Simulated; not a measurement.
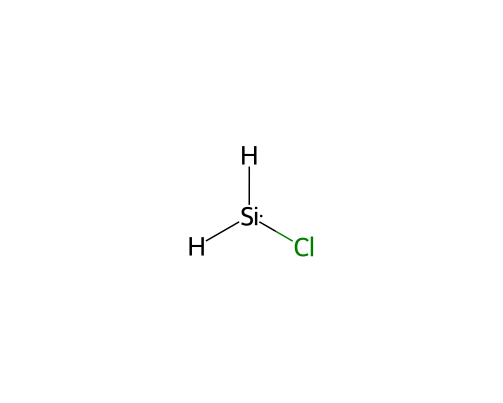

Structural formula above. The species is neutral and a spin doublet. The computed structure is the end point of a PBE0-D4/def2-TZVP optimisation. No frequency run is at hand to confirm it as a minimum.

What does the molecule look like in three dimensions?

Formula ClH2Si. SMILES: `[SiH2]Cl`. Among its groups: Si–H bond. The point group is Cs. It is an open-shell species. Coordination: 1 Si trigonal pyramidal.

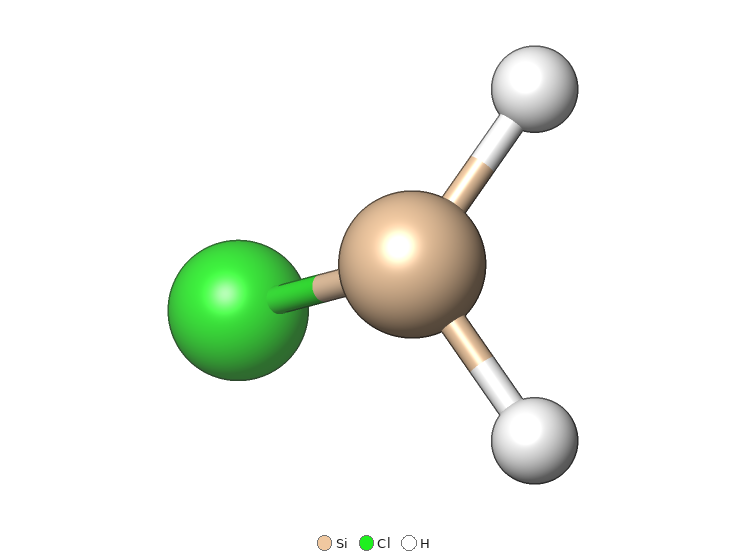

Run time: the PBE0-D4/def2-TZVP relaxation behind this (4 atoms in its input) took 7 s of wall time on 2 threads of Arm Neoverse V1. The host was shared, so the time is rough. The program was a development build.
